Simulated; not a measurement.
# B: one candidate structure

Aim: relax B from this start, black phosphorus type (Cmce, No. 64), and see where it ends.

Program: an electronic-structure code. Level of theory: DFT r2SCAN, scalar-relativistic, plane waves, PAW. These are calculated values, not measurements.

### Step 1. The starting structure

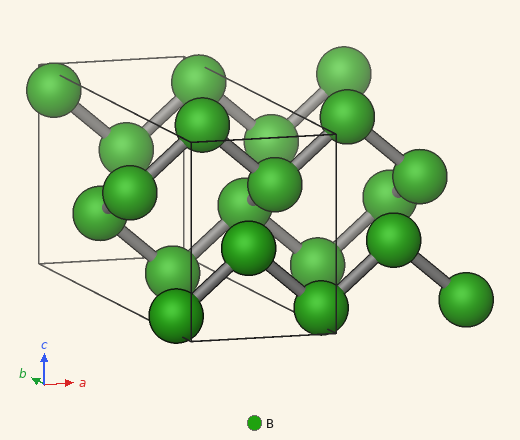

Start, viewed slightly off an axis; boron green. 2×1×1 cells are drawn. The cell drawn here is the conventional one.

Structure file:

```cif
data_structure
_symmetry_space_group_name_H-M 'Cmce'
_symmetry_Int_Tables_number 64
_cell_length_a 2.4053
_cell_length_b 7.6302
_cell_length_c 3.1829
_cell_angle_alpha 90.000
_cell_angle_beta 90.000
_cell_angle_gamma 90.000
_cell_volume 58.42
loop_
_atom_site_label
_atom_site_type_symbol
_atom_site_symmetry_multiplicity
_atom_site_Wyckoff_symbol
_atom_site_fract_x
_atom_site_fract_y
_atom_site_fract_z
_atom_site_occupancy
B1 B 8 f 0.00000 0.90200 0.91000 1
```

### Step 2. A first look at the start

input.yaml reads:

```yaml
crystal:
  lattice:
    - [1.2026589084, -3.8150811294, 0.0]
    - [1.2026589084, 3.8150811294, 0.0]
    - [0.0, 0.0, 3.1828676851]
  atoms:
    - { symbol: B, position: [0.098, 0.902, 0.91] }
    - { symbol: B, position: [0.598, 0.402, 0.59] }
    - { symbol: B, position: [0.902, 0.098, 0.09] }
    - { symbol: B, position: [0.402, 0.598, 0.41] }
basis:
  ecutwfc: 500
kpoints:
  mp_grid: { grid: [8, 8, 6] }
hamiltonian:
  xc: r2scan
scf:
  occupations: { method: gaussian, width: 0.1 }
  lower_state_search: "off"
output:
  forces: true
  stress: true
  eigenvalues: true
```

The program printed (excerpt; [...] marks lines left out):

```text
[...]
SCF converged after 6 iterations
Free energy (F): -618.861174 eV
[...]
E sigma→0 (E₀):  -618.857592 eV
Entropy (-TS):   -0.007166 eV (-1.791 meV/atom)
Fermi energy:    9.781182 eV
[...]
--- Forces (eV/Å), atoms counted from 1 ---
  atom   1  B      0.00000000    -1.91686743     1.06516179
  atom   2  B      0.00000000    -1.91686743    -1.06516179
  atom   3  B     -0.00000000     1.91686743    -1.06516179
  atom   4  B     -0.00000000     1.91686743     1.06516179
[...]
--- Stress (GPa, compression-positive) ---
       60.317480       0.000000      -0.000000
        0.000000      29.505314       0.000000
       -0.000000       0.000000      43.360158
  P = ⅓ Tr σ = 44.3943 GPa (443.943 kbar)
--- Band table (eV; the first three rows and the last of 84) ---
  k-point 0: bands = ["-7.2125", "1.1194", "1.8595", "6.0403", "6.2235", "10.3270", "11.4962", "13.5745", "13.9834", "15.1082"]
[...]
```

Run time: 3.3 s. Hardware: 1 thread of an x86-64 CPU, shared host; peak memory 0.53 GiB.

Read-out: pressure 44.4 GPa, largest force 2.19 eV/Å, gap on this mesh none (metal). With stress or forces this large, a rough relaxation on a coarse mesh goes ahead of the careful one.

### Step 3. A loose first relaxation

Changes to input.yaml since step 2:

```diff
@@ -23 +23,6 @@
   eigenvalues: true
+relax:
+  adjacent_minimum: "off"
+  f_tol: 0.04
+  max_steps: 70
+  cell: { stress_tol: 0.4 }
```

The program printed:

```text
Warning: RAYON_NUM_THREADS=1 ignored (pool sized by the plan → 1); use --threads N
Engine: dft, x86_64-unknown-linux-gnu
Pseudopotentials: kind: paw
Pseudopotential: B, paw, valence charge 3, recommended cutoff 500 eV (meta_gga), B.paw
Functional definition: r2SCAN
  parameter k0 = 0.174
  parameter k1 = 0.065
  parameter a1 = 4.9479
  exchange = r2scan_x(k0 = k0, k1 = k1, a1 = a1)
  correlation = r2scan_c
Crystal: 4 atoms, lattice volume = 29.208 Å³
Basis set: ecut = 500 eV, 755 PW (Γ), exchange–correlation on 120×120×96 points (64 copies of the dense FFT grid, shifted against one another)
Bands: 10, of which v1, the nominal top of the filled ones, is band 6 counted from 1 (5 counted from 0)
Symmetry: 8 space group operations
Space group: Cmce (ITA 64), of the structure as read, at distance tolerance 3.1e-5 Å
k-points: 84 of 384
Non-local potential: B, projectors of the file, l = 0: 2, l = 1: 2, l = 2: 1
PAW form: soft (Blöchl's): semilocal exchange-correlation on the pseudo side does not see the compensation charge
PAW frozen core: B, regenerated for the run's functional (the file was generated under x = pbe(κ = 0.804, μ = 0.2195149727645171), c = pbe(β = 0.06672455060314922))
PAW one-centre angular grid: B, 302 points (default); XC on 160 Gauss nodes
Initial density: superposition of atomic densities (neutral atoms: chi_scale 0, normalization atom), corrected by the library's trained network
Initial wavefunctions: pseudopotential atomic-orbital guess
Functional: x = r2scan, c = r2scan; τ floored in thin density (d = 2e-4 eV/Å³)
SCF iter   1: F=-618.851998 eV  HF=-618.766724 eV  |F-HF|=8.53e-2  |Δ(HF+E_count)|=         —  Δρ=6.44e-3  dr2=6.85e-3  dr2_τ=5.05e-1  ethr=1.77e-3  ⟨swp⟩=5.5  Hψ=5514  notcnv=0
preconditioner: auto → none  [metal: Δε(μ)=0.044 eV  Ē_g=9.979 eV  σ=0.100 eV  W_gap=0.25  n_scr=4 (ndim 8)  ℏωp=23.8 eV  f_vac=0.000  D(μ)=1.38/eV (n_scr^D=12)  sad-step TF]
SCF iter   2: F=-618.860918 eV  HF=-618.860131 eV  |F-HF|=7.87e-4  |Δ(HF+E_count)|=   9.34e-2  Δρ=5.30e-3  dr2=4.39e-3  dr2_τ=1.20e-4  ethr=5.70e-5  ⟨swp⟩=2.0  Hψ=2340  notcnv=0  defer=12
SCF iter   3: F=-618.860454 eV  HF=-618.861474 eV  |F-HF|=1.02e-3  |Δ(HF+E_count)|=   1.34e-3  Δρ=1.51e-3  dr2=1.52e-3  dr2_τ=2.95e-5  ethr=3.66e-5  ⟨swp⟩=2.4  Hψ=1333  notcnv=0  defer=12
SCF iter   4: F=-618.861127 eV  HF=-618.860849 eV  |F-HF|=2.79e-4  |Δ(HF+E_count)|=   6.25e-4  Δρ=1.12e-3  dr2=2.11e-4  dr2_τ=9.40e-6  ethr=1.27e-5  ⟨swp⟩=2.5  Hψ=1213  notcnv=0  defer=12
SCF iter   5: F=-618.861169 eV  HF=-618.861148 eV  |F-HF|=2.09e-5  |Δ(HF+E_count)|=   2.99e-4  Δρ=3.05e-4  dr2=1.60e-5  dr2_τ=6.29e-7  ethr=1.76e-6  ⟨swp⟩=2.2  Hψ=1327  notcnv=0  defer=12
SCF iter   6: F=-618.861174 eV  HF=-618.861174 eV  |F-HF|=4.98e-8  |Δ(HF+E_count)|=   2.65e-5  Δρ=1.70e-5  dr2=7.75e-8  dr2_τ=3.29e-9  ethr=8.33e-10  ⟨swp⟩=5.1  Hψ=5019  notcnv=0
SCF 1 converged in 6 iterations: F = -618.861174 eV  dr2 = 7.75e-8
relax step   1: F+E_penalty+E_count = -618.86117448 eV  Δ(F+E_penalty+E_count) = +0.000e0 eV  max|allowed force component| = 1.917e0 eV/Å  Δτ_max = 0.0000 Å  P = +44.394 GPa  Ω = 29.208 Å³  (6 SCF iters, dr2 threshold 1.00e-7 eV, accepted)
Crystal: 4 atoms, lattice volume = 31.713 Å³
Basis set: ecut = 500 eV, 821 PW (Γ), exchange–correlation on 120×120×96 points (64 copies of the dense FFT grid, shifted against one another)
Initial density: handed on by an earlier stage of this run
Initial wavefunctions: those handed on with the density
iter 1 solved again at ethr=1.06e-3 eV; its pass at ethr=3.10e-3 eV (dr2=1.27e-1 eV) is discarded
SCF iter   1: F=-619.578080 eV  HF=-619.593334 eV  |F-HF|=1.53e-2  |Δ(HF+E_count)|=         —  Δρ=1.56e-2  dr2=1.24e-1  dr2_τ=3.73e-2  ethr=1.06e-3  ⟨swp⟩=1.0  Hψ=6919  notcnv=0
preconditioner: auto → none  [metal: Δε(μ)=0.002 eV  Ē_g=9.329 eV  σ=0.100 eV  W_gap=0.01  n_scr=4 (ndim 8)  ℏωp=22.8 eV  f_vac=0.000  D(μ)=1.60/eV (n_scr^D=12)]
SCF iter   2: F=-619.624220 eV  HF=-619.625617 eV  |F-HF|=1.40e-3  |Δ(HF+E_count)|=   3.23e-2  Δρ=4.80e-3  dr2=7.18e-3  dr2_τ=2.81e-4  ethr=1.03e-3  ⟨swp⟩=2.1  Hψ=1559  notcnv=0
SCF iter   3: F=-619.626290 eV  HF=-619.625867 eV  |F-HF|=4.23e-4  |Δ(HF+E_count)|=   2.50e-4  Δρ=2.61e-3  dr2=1.10e-3  dr2_τ=4.36e-5  ethr=5.99e-5  ⟨swp⟩=2.2  Hψ=1346  notcnv=0
SCF iter   4: F=-619.626472 eV  HF=-619.626418 eV  |F-HF|=5.41e-5  |Δ(HF+E_count)|=   5.51e-4  Δρ=7.49e-4  dr2=7.31e-5  dr2_τ=1.80e-6  ethr=9.13e-6  ⟨swp⟩=2.1  Hψ=1346  notcnv=0
SCF iter   5: F=-619.626483 eV  HF=-619.626481 eV  |F-HF|=1.87e-6  |Δ(HF+E_count)|=   6.29e-5  Δρ=1.47e-4  dr2=3.18e-6  dr2_τ=7.65e-8  ethr=6.09e-7  ⟨swp⟩=2.5  Hψ=1374  notcnv=0
SCF iter   6: F=-619.626483 eV  HF=-619.626483 eV  |F-HF|=1.98e-8  |Δ(HF+E_count)|=   2.40e-6  Δρ=1.54e-5  dr2=5.15e-8  dr2_τ=9.01e-10  ethr=3.33e-9  ⟨swp⟩=6.6  Hψ=4716  notcnv=0
SCF 2 converged in 6 iterations: F = -619.626483 eV  dr2 = 5.15e-8
relax step   2: F+E_penalty+E_count = -619.62648350 eV  Δ(F+E_penalty+E_count) = -7.653e-1 eV  max|allowed force component| = 7.965e-1 eV/Å  Δτ_max = 0.0267 Å  P = +20.390 GPa  Ω = 31.713 Å³  energy of the carried Pulay correction = -1.266e-4 eV  (6 SCF iters, dr2 threshold 4.00e-7 eV, accepted)
Crystal: 4 atoms, lattice volume = 33.316 Å³
Basis set: ecut = 500 eV, 849 PW (Γ), exchange–correlation on 120×120×96 points (64 copies of the dense FFT grid, shifted against one another)
iter 1 solved again at ethr=4.34e-4 eV; its pass at ethr=3.10e-3 eV (dr2=5.20e-2 eV) is discarded
SCF iter   1: F=-620.170371 eV  HF=-620.170462 eV  |F-HF|=9.11e-5  |Δ(HF+E_count)|=         —  Δρ=1.08e-2  dr2=4.97e-2  dr2_τ=1.69e-2  ethr=4.34e-4  ⟨swp⟩=1.0  Hψ=6919  notcnv=0
preconditioner: auto → none  [metal: Δε(μ)=0.018 eV  Ē_g=9.159 eV  σ=0.100 eV  W_gap=0.10  n_scr=4 (ndim 8)  ℏωp=22.3 eV  f_vac=0.000  D(μ)=1.41/eV (n_scr^D=12)]
SCF iter   2: F=-620.188394 eV  HF=-620.187771 eV  |F-HF|=6.24e-4  |Δ(HF+E_count)|=   1.73e-2  Δρ=3.87e-3  dr2=2.99e-3  dr2_τ=1.10e-4  ethr=4.14e-4  ⟨swp⟩=2.1  Hψ=1557  notcnv=0
SCF iter   3: F=-620.188956 eV  HF=-620.188495 eV  |F-HF|=4.62e-4  |Δ(HF+E_count)|=   7.24e-4  Δρ=2.13e-3  dr2=6.05e-4  dr2_τ=2.28e-5  ethr=2.49e-5  ⟨swp⟩=2.2  Hψ=1282  notcnv=0
SCF iter   4: F=-620.189034 eV  HF=-620.188974 eV  |F-HF|=6.02e-5  |Δ(HF+E_count)|=   4.79e-4  Δρ=8.01e-4  dr2=8.95e-5  dr2_τ=2.00e-6  ethr=5.04e-6  ⟨swp⟩=2.0  Hψ=1336  notcnv=0
SCF iter   5: F=-620.189047 eV  HF=-620.189044 eV  |F-HF|=2.97e-6  |Δ(HF+E_count)|=   7.04e-5  Δρ=1.58e-4  dr2=3.29e-6  dr2_τ=8.15e-8  ethr=7.46e-7  ⟨swp⟩=2.3  Hψ=1359  notcnv=0
SCF iter   6: F=-620.189047 eV  HF=-620.189047 eV  |F-HF|=1.64e-8  |Δ(HF+E_count)|=   3.48e-6  Δρ=2.06e-5  dr2=1.12e-7  dr2_τ=2.12e-9  ethr=3.33e-9  ⟨swp⟩=6.4  Hψ=4470  notcnv=0
SCF 3 converged in 6 iterations: F = -620.189047 eV  dr2 = 1.12e-7
relax step   3: F+E_penalty+E_count = -620.18904747 eV  Δ(F+E_penalty+E_count) = -5.626e-1 eV  max|allowed force component| = 9.408e-1 eV/Å  Δτ_max = 0.0319 Å  P = +7.414 GPa  Ω = 33.316 Å³  energy of the carried Pulay correction = -2.023e-4 eV  (6 SCF iters, dr2 threshold 4.00e-7 eV, accepted)
[... from here on, the SCF cycles and remarks between the steps are left out ...]
relax step   4: F+E_penalty+E_count = -620.84498694 eV  Δ(F+E_penalty+E_count) = -6.559e-1 eV  max|allowed force component| = 1.697e0 eV/Å  Δτ_max = 0.0372 Å  P = +0.260 GPa  Ω = 34.269 Å³  energy of the carried Pulay correction = -2.455e-4 eV  (5 SCF iters, dr2 threshold 4.00e-7 eV, accepted)
relax step   5: F+E_penalty+E_count = -621.70941740 eV  Δ(F+E_penalty+E_count) = -8.644e-1 eV  max|allowed force component| = 1.703e0 eV/Å  Δτ_max = 0.0430 Å  P = -5.880 GPa  Ω = 34.754 Å³  energy of the carried Pulay correction = -2.670e-4 eV  (5 SCF iters, dr2 threshold 4.00e-7 eV, accepted)
relax step   6: F+E_penalty+E_count = -622.50651104 eV  Δ(F+E_penalty+E_count) = -7.971e-1 eV  max|allowed force component| = 1.182e0 eV/Å  Δτ_max = 0.0469 Å  P = -8.559 GPa  Ω = 34.117 Å³  energy of the carried Pulay correction = -2.387e-4 eV  (5 SCF iters, dr2 threshold 4.00e-7 eV, accepted)
relax step   7: F+E_penalty+E_count = -623.16413168 eV  Δ(F+E_penalty+E_count) = -6.576e-1 eV  max|allowed force component| = 1.055e0 eV/Å  Δτ_max = 0.0690 Å  P = -10.219 GPa  Ω = 31.910 Å³  energy of the carried Pulay correction = -1.361e-4 eV  (5 SCF iters, dr2 threshold 4.00e-7 eV, accepted)
relax step   8: F+E_penalty+E_count = -623.71631154 eV  Δ(F+E_penalty+E_count) = -5.522e-1 eV  max|allowed force component| = 1.169e0 eV/Å  Δτ_max = 0.0658 Å  P = -7.940 GPa  Ω = 29.681 Å³  energy of the carried Pulay correction = -2.477e-5 eV  (5 SCF iters, dr2 threshold 4.00e-7 eV, accepted)
relax step   9: F+E_penalty+E_count = -624.29779488 eV  Δ(F+E_penalty+E_count) = -5.815e-1 eV  max|allowed force component| = 1.547e0 eV/Å  Δτ_max = 0.0929 Å  P = -0.742 GPa  Ω = 26.977 Å³  energy of the carried Pulay correction = +1.222e-4 eV  (5 SCF iters, dr2 threshold 4.00e-7 eV, accepted)
relax step  10: F+E_penalty+E_count = -624.90890961 eV  Δ(F+E_penalty+E_count) = -6.111e-1 eV  max|allowed force component| = 7.226e-1 eV/Å  Δτ_max = 0.2000 Å  P = -3.239 GPa  Ω = 25.826 Å³  energy of the carried Pulay correction = +1.892e-4 eV  (5 SCF iters, dr2 threshold 4.00e-7 eV, accepted)
relax step  11: F+E_penalty+E_count = -624.92470598 eV  Δ(F+E_penalty+E_count) = -1.580e-2 eV  max|allowed force component| = 4.713e-1 eV/Å  Δτ_max = 0.0572 Å  P = +9.611 GPa  Ω = 24.658 Å³  energy of the carried Pulay correction = +2.601e-4 eV  (5 SCF iters, dr2 threshold 4.00e-7 eV, accepted)
relax step  12: F+E_penalty+E_count = -624.94083235 eV  Δ(F+E_penalty+E_count) = -1.613e-2 eV  max|allowed force component| = 3.511e-1 eV/Å  Δτ_max = 0.0479 Å  P = -5.468 GPa  Ω = 26.165 Å³  energy of the carried Pulay correction = +1.691e-4 eV  (5 SCF iters, dr2 threshold 4.00e-7 eV, accepted)
relax step  13: F+E_penalty+E_count = -624.97989471 eV  Δ(F+E_penalty+E_count) = -3.906e-2 eV  max|allowed force component| = 6.769e-2 eV/Å  Δτ_max = 0.0305 Å  P = -0.305 GPa  Ω = 25.539 Å³  energy of the carried Pulay correction = +2.063e-4 eV  (4 SCF iters, dr2 threshold 4.00e-7 eV, accepted)
relax step  14: F+E_penalty+E_count = -624.98030099 eV  Δ(F+E_penalty+E_count) = -4.063e-4 eV  max|allowed force component| = 5.633e-3 eV/Å  Δτ_max = 0.0025 Å  P = +0.078 GPa  Ω = 25.500 Å³  energy of the carried Pulay correction = +2.087e-4 eV  (3 SCF iters, dr2 threshold 4.00e-7 eV, accepted)
relax step  15: F+E_penalty+E_count = -624.98753405 eV  Δ(F+E_penalty+E_count) = -7.233e-3 eV  max|allowed force component| = 6.198e-3 eV/Å  Δτ_max = 0.0000 Å  P = +0.432 GPa  Ω = 25.500 Å³  stress off target by 1.30e0 GPa  SCF on the basis re-selected at this cell (its energy is not comparable with the rows above)  (5 SCF iters)
relax step  16: F+E_penalty+E_count = -624.98745154 eV  Δ(F+E_penalty+E_count) = +8.250e-5 eV  max|allowed force component| = 2.240e-2 eV/Å  Δτ_max = 0.0017 Å  P = -0.120 GPa  Ω = 25.548 Å³  energy of the carried Pulay correction = -7.574e-6 eV  (3 SCF iters, dr2 threshold 4.00e-7 eV, rejected (line search))
relax step  17: F+E_penalty+E_count = -624.98776131 eV  Δ(F+E_penalty+E_count) = -2.273e-4 eV  max|allowed force component| = 2.499e-3 eV/Å  Δτ_max = 0.0006 Å  P = +0.009 GPa  Ω = 25.539 Å³  energy of the carried Pulay correction = -6.522e-6 eV  (4 SCF iters, accepted)
iter 1 solved again at ethr=2.84e-8 eV; its pass at ethr=3.10e-3 eV (dr2=3.41e-6 eV) is discarded
SCF iter   1: F=-624.987768 eV  HF=-624.987768 eV  |F-HF|=5.23e-9  |Δ(HF+E_count)|=         —  Δρ=2.98e-6  dr2=3.72e-10  dr2_τ=3.12e-10  ethr=2.84e-8  ⟨swp⟩=4.0  Hψ=8457  notcnv=0
SCF iter   2: F=-624.987768 eV  HF=-624.987768 eV  |F-HF|=1.32e-9  |Δ(HF+E_count)|=   2.60e-7  Δρ=1.52e-6  dr2=8.50e-11  dr2_τ=3.72e-11  ethr=3.10e-12  ⟨swp⟩=6.7  Hψ=4048  notcnv=0
SCF 18 converged in 2 iterations: F = -624.987768 eV  dr2 = 8.50e-11
relax step  18: F+E_penalty+E_count = -624.98776805 eV  Δ(F+E_penalty+E_count) = -6.740e-6 eV  max|allowed force component| = 2.495e-3 eV/Å  Δτ_max = 0.0000 Å  P = +0.009 GPa  Ω = 25.539 Å³  stress off target by 2.86e-1 GPa  SCF on the basis re-selected at this cell (its energy is not comparable with the rows above)  (2 SCF iters)
basis re-selected at this cell: Δ(F+E_penalty+E_count) = -6.740e-6 eV, ΔP = +0.000 GPa vs the last step (what re-selecting the basis moved, of the pressure what is left beyond the Pulay correction that the steps carried, after the strain that the cell walked since its last selection, with what the two solves' SCF thresholds leave and, on support functions, any second-order correction that the steps lacked; it is no measure of the basis error at this ecutwfc). This SCF's stress stands 2.86e-1 GPa from its target on what of the cell is left free (relax.cell.stress_tol is 4.00e-1 GPa) and its largest allowed force component is 2.50e-3 eV/Å (relax.f_tol is 4.00e-2 eV/Å): within both
SCF converged after 2 iterations
Free energy (F): -624.987768 eV
Harris-Foulkes:  -624.987768 eV  (|F-HF|=1.32e-9)
Internal energy: -624.986624 eV  (E = F + TS)
E sigma→0 (E₀):  -624.987196 eV
Entropy (-TS):   -0.001144 eV (-0.286 meV/atom)
Fermi energy:    12.517749 eV
--- Per-component energies (eV) ---
  E_band       = 49.710590
  E_kinetic    = 198.236173
  E_local      = -42.035015  (includes V_loc(G=0)·N_el)
  E_nonlocal   = 44.164379
  E_hartree    = 9.522534
  E_xc         = -126.617749
  E_vxc        = -166.546777  (∫ρ·V_xc dr)
  E_paw        = -320.011984  (= ΣΔE_a)
  E_vpaw       = -11.021109  (= ΣTr[D̂ρ^β])
  E_aug_tail   = -0.000006  (compensation charges beyond the density's cutoff)
  E_vtau       = 7.867903  (kinetic-family band-sum trace: ∫τ·v_τ [+ j·A + Jᵃ·Aᵃ] dr)
  E_ewald      = -388.171188
  E_core_change = -0.073768  (= ΣΔE_core)
  E_smearing   = -0.001144  (= −TS)
  E_closure    = -0.000000  (closes the sum)
  Σ components = -624.987768   (vs F -624.987768, Δ=0.00e0)
--- Forces (eV/Å), atoms counted from 1 ---
  atom   1  B     -0.00000000     0.00249513    -0.00160420
  atom   2  B     -0.00000000     0.00249513     0.00160420
  atom   3  B      0.00000000    -0.00249513     0.00160420
  atom   4  B      0.00000000    -0.00249513    -0.00160420
  max |Σ_I F_I| component: 6.94e-17 eV/Å
--- Stress (GPa, compression-positive) ---
        0.237983       0.000000      -0.000000
        0.000000       0.075472       0.000000
       -0.000000       0.000000      -0.285891
  P = ⅓ Tr σ = 0.0092 GPa (0.092 kbar)
--- Band table (eV; the first three rows and the last of 84) ---
  k-point 0: bands = ["-6.3618", "4.1653", "6.1229", "7.6981", "8.8335", "13.0949", "13.4851", "15.1600", "15.2550", "19.9467"]
  k-point 1: bands = ["-6.0354", "1.6320", "8.0371", "8.8333", "9.0973", "12.9604", "13.1175", "14.9735", "15.9081", "18.9558"]
  k-point 2: bands = ["-5.0575", "-1.1812", "9.0227", "9.8430", "11.4511", "12.1086", "12.4749", "14.4310", "17.9674", "18.2957"]
  k-point 83: bands = ["-0.3454", "-0.3454", "2.7096", "2.7096", "8.4516", "8.4516", "13.3522", "13.3522", "22.3680", "22.3680"]
--- Relaxed structure (16 steps of the walk, 15 accepted, 2 SCFs on fresh bases) ---
  F+E_penalty+E_count = -624.98776805 eV   max|allowed force component| = 2.495e-3 eV/Å   (the final SCF, on the basis selected at the relaxed cell)
  cell:  # Å, volume = 25.5392 Å³
    - [1.46906326186373, -2.660674578389079, -2.1987456252096324e-33]
    - [1.46906326186373, 2.660674578389079, 4.511501545168465e-33]
    - [3.0603839666202286e-33, 2.7991316767867946e-33, 3.2669746183091974]
  atoms:
    - { symbol: B, position: [0.156169791049924, 0.8438302089500762, 0.9092920219484645] }
    - { symbol: B, position: [0.6561697910499241, 0.3438302089500759, 0.5907079780515357] }
    - { symbol: B, position: [0.8438302089500762, 0.156169791049924, 0.09070797805153574] }
    - { symbol: B, position: [0.3438302089500759, 0.6561697910499241, 0.40929202194846437] }
```

Wall time 52 s (1 thread of an x86-64 CPU, shared host); peak memory 0.55 GiB.

The steps of the relaxation:

| step | E - E(step 1) (eV/cell) | largest force component (eV/Å) | pressure (GPa) | volume (Å³) |
| --- | --- | --- | --- | --- |
| 1 | 0.0000 | 1.9169 | 44.39 | 29.21 |
| 2 | -0.7653 | 0.7965 | 20.39 | 31.71 |
| 3 | -1.3279 | 0.9408 | 7.41 | 33.32 |
| 4 | -1.9838 | 1.6972 | 0.26 | 34.27 |
| 5 | -2.8482 | 1.7029 | -5.88 | 34.75 |
| 6 | -3.6453 | 1.1823 | -8.56 | 34.12 |
| 7 | -4.3030 | 1.0546 | -10.22 | 31.91 |
| 8 | -4.8551 | 1.1690 | -7.94 | 29.68 |
| 9 | -5.4366 | 1.5470 | -0.74 | 26.98 |
| 10 | -6.0477 | 0.7226 | -3.24 | 25.83 |
| 11 | -6.0635 | 0.4713 | 9.61 | 24.66 |
| 12 | -6.0797 | 0.3511 | -5.47 | 26.17 |
| 13 | -6.1187 | 0.0677 | -0.30 | 25.54 |
| 14 | -6.1191 | 0.0056 | 0.08 | 25.50 |
| 15 | -6.1264 | 0.0062 | 0.43 | 25.50 |
| 16 | -6.1263 | 0.0224 | -0.12 | 25.55 |
| 17 | -6.1266 | 0.0025 | 0.01 | 25.54 |
| 18 | -6.1266 | 0.0025 | 0.01 | 25.54 |

Step 1 is the start. Steps 15, 18 each repeat the geometry before them on a plane-wave basis chosen anew, so the energy can jump there without any move.

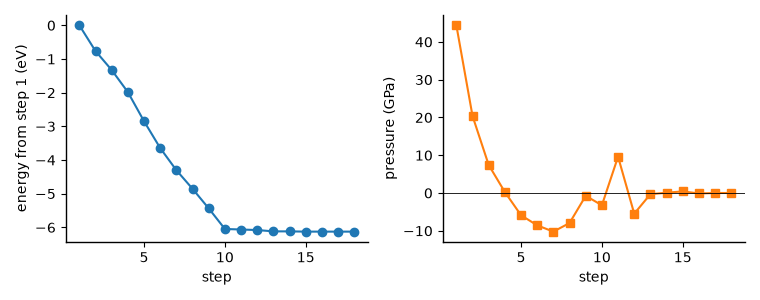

Energy and pressure along the relaxation.

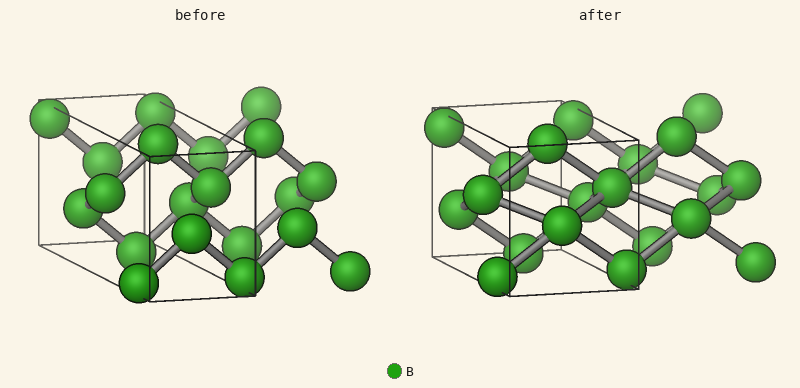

The structure before (left) and after (right) the relaxation, drawn at the same scale.

Lengths and angles in the start's conventional setting:

|  | before | after | change |
| --- | --- | --- | --- |
| a (Å) | 2.405 | 2.938 | +22.2 % |
| b (Å) | 7.630 | 5.321 | -30.3 % |
| c (Å) | 3.183 | 3.267 | +2.6 % |
| volume (Å³/atom) | 7.30 | 6.38 | -12.6 % |
| shortest distance (Å) | 1.576 | 1.765 | +12.0 % |
| space group (0.01 Å) | Cmce | Cmce | same |

The run keeps the 8 symmetry operations of the start, so it could not have lowered the symmetry.

(Continued in part 2 of 2.)
